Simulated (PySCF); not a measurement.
C7H6N2 (SMILES c1ccn2ccnc2c1)

The calculation's input:

```
{"job": {"kind": "nmr", "xc": "PBE0", "basis": "pcSseg-1", "pop": false}, "charge": 0, "multiplicity": 1}
C      1.594700    -0.811600    -0.425500
C      1.430800     0.555100    -0.848800
C      0.219500     1.227800    -0.628400
N     -0.807100     0.534300    -0.073700
C     -2.161700     0.874300     0.193600
C     -2.758000    -0.264900     0.673400
N     -1.895300    -1.290700     0.720300
C     -0.672800    -0.809700     0.326500
C      0.565700    -1.458300     0.248600
H      2.596800    -1.316600    -0.502100
H      2.211900     1.099400    -1.301500
H      0.038100     2.286500    -0.864200
H     -2.437900     1.854200    -0.138700
H     -3.806000    -0.347600     0.928800
H      0.680900    -2.448000     0.557700
```

Command:

```sh
OMP_NUM_THREADS=1 python probes_run.py task.json out
```

Geometry: GFN2-xTB, MD frame at 250 fs, 300 K.

All numbers below come from PBE0/pcSseg-1, SCF density, gas phase, non-relativistic in PySCF 2.14.0.

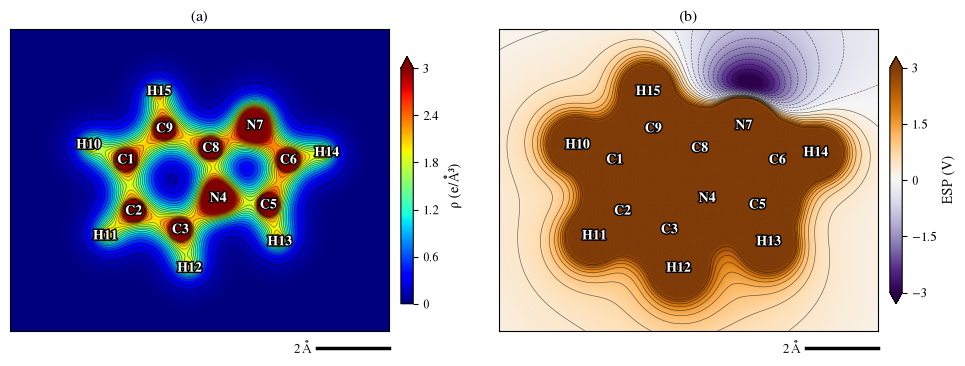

Figure 1. (a) total electron density; (b) electrostatic potential on the molecular plane.

Q: Read the bonding off the picture.

A: The plane passes through C, N and H nuclei. C–N (1.34 Å): ρ at the midpoint is about 2.4 e/Å³. C–C (1.37 Å): ρ is about 2.1 e/Å³ halfway. C–H (1.04 Å): ρ is about 2.2 e/Å³ halfway. C–N (1.41 Å): the density is about 2.1 e/Å³ at the midpoint. C–C (1.44 Å): the density is about 1.9 e/Å³ at the midpoint. In this plane, outside the dense part of the molecule, the potential is most negative (−3.2 V) near N7.

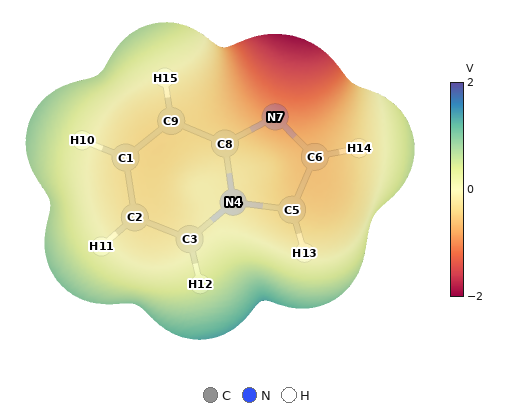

Figure 2. The electrostatic potential painted on the density surface at 0.001 e/bohr³, seen across its widest extent; red is negative and blue positive.

Q: Describe the electrostatic potential map.

A: The most negative region (about −1.9 V, or −44 kcal/mol for a unit charge) lies over N7, the most positive (about +1.3 V, or +30 kcal/mol for a unit charge) over H12 and H13. N7 is a likely acceptor of a hydrogen bond.

Q: How polar is the molecule by this calculation?

A: Its dipole moment is 3.45 D.

Cost: the PBE0/pcSseg-1 NMR shielding run behind this (15 atoms in its input) took 90 s (wall time) on one thread (processor not recorded).
